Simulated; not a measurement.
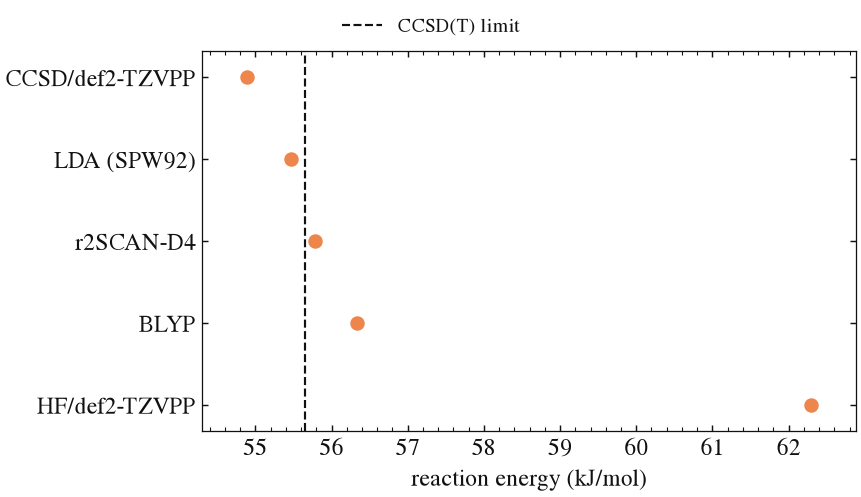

Electronic reaction energy of AlNH₃OF ([NH2][Al]([OH])[F]) + CH₅BrOSn ([CH3][SnH]([OH])[Br]) → AlNH₂BrF ([NH2][Al]([F])[Br]) + CH₆O₂Sn ([CH3][SnH]([OH])[OH]) (SMILES in brackets) at several levels (functionals in def2-TZVPP unless a basis is named), isolated molecules at PBE0-D4 triple-zeta geometries, minima by their frequencies, no zero-point or thermal terms. The line is frozen-core CCSD(T) at the basis limit (MP2 extrapolated from triple and quadruple zeta, plus CCSD(T) less MP2 in a smaller set). No dispersion term is added to BLYP. The distance of CCSD/def2-TZVPP to the limit includes basis error. Core potentials past Kr.

> What range do the values span, the line included?

From 54.9 kJ/mol (CCSD/def2-TZVPP) to 62.3 kJ/mol (HF/def2-TZVPP).

> Which level comes closest to the line (CCSD(T) limit), and which misses most?

Closest r2SCAN-D4 (55.8 kJ/mol) and LDA (SPW92) (55.5 kJ/mol), against 55.6 kJ/mol; farthest HF/def2-TZVPP (62.3 kJ/mol).

Caveats: no scalar relativity up to krypton; outer-core shells are correlated without core-valence functions, which makes the correlated values less sure; spin-orbit coupling is left out, and with Sn it can shift these values.
